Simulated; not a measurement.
# Relaxation around P on the C site in C

P on the C site in C, a crystal with space group Fd3̄m: charge state −1, in a supercell of 128 atoms whose total spin moment was set to 2 μB. The atoms were relaxed with PBEsol.

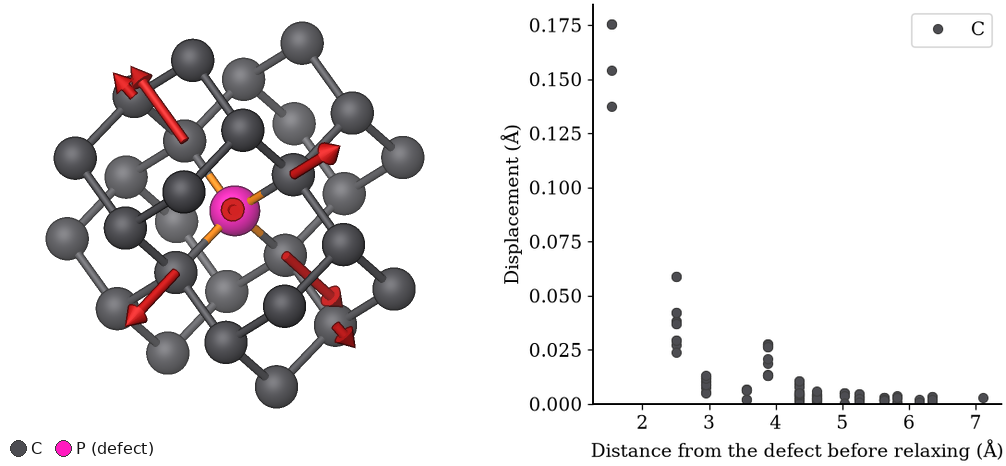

Left: the surroundings of the defect before relaxing, with arrows 9 times as long as the displacements. Right: how far each other atom moves.

The nearest neighbours of the P atom are four C. Their distance from it grows from 1.54 to 1.70 Å on average. The largest displacement of another atom is 0.18 Å; beyond 5.0 Å, half the shortest distance between a defect and its periodic image, no atom moves by more than 0.01 Å.

Run time: 5.1 min on 4 threads of Arm Neoverse V2, shared host (relaxation of atoms, PBEsol, spin-polarised, PC127, 128 atoms, charge -1, k-mesh 1×1×1, cutoff 420 eV).
